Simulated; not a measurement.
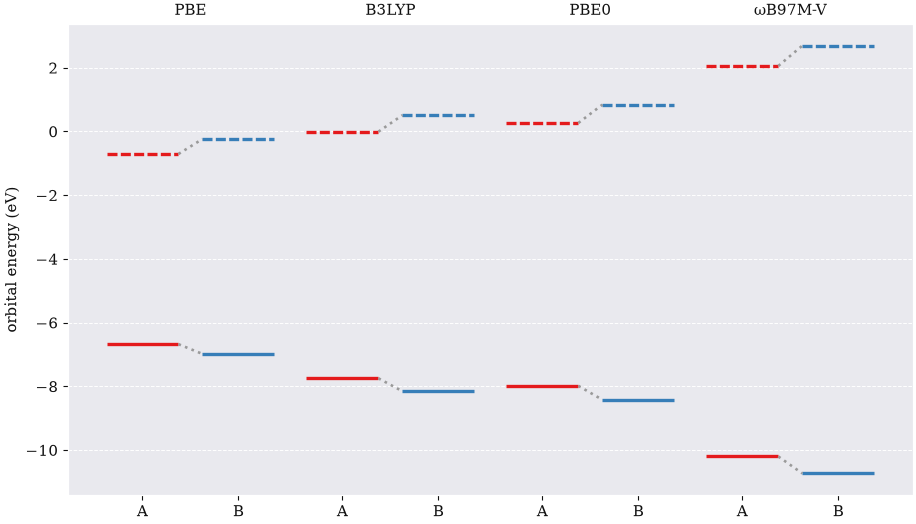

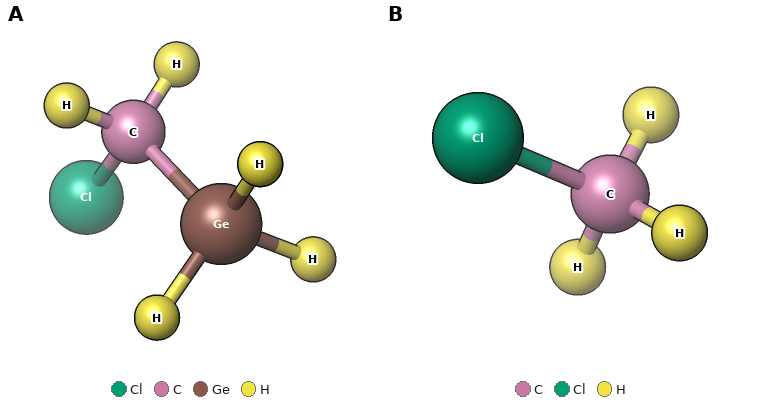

One change: A, CH₅ClGe (SMILES Cl[CH2][GeH3]), becomes B, CH₃Cl (SMILES CCl). GeH₃ on C is replaced by H. HOMO (solid) and LUMO (dashed) computed in def2-TZVPP at PBE0-D4/def2-TZVP geometries, both minima by their frequencies, gas phase. Empty levels above zero depend strongly on the basis.

Question: What does the change do to HOMO and LUMO?

Answer: PBE: the HOMO falls by 0.31 eV, the LUMO rises by 0.47 eV, and the separation goes from 5.97 to 6.75 eV. B3LYP: the HOMO falls by 0.41 eV, the LUMO rises by 0.52 eV, and the separation goes from 7.74 to 8.66 eV. PBE0: the HOMO falls by 0.44 eV, the LUMO rises by 0.57 eV, and the separation goes from 8.25 to 9.26 eV. ωB97M-V: the HOMO falls by 0.53 eV, the LUMO rises by 0.64 eV, and the separation goes from 12.26 to 13.43 eV.

Question: Do the functionals agree on the effect?

Answer: They agree on the direction for both levels; the HOMO shift lies between −0.53 and −0.31 eV and the LUMO shift between 0.47 and 0.64 eV, while the separations themselves differ by up to 6.7 eV between functionals.
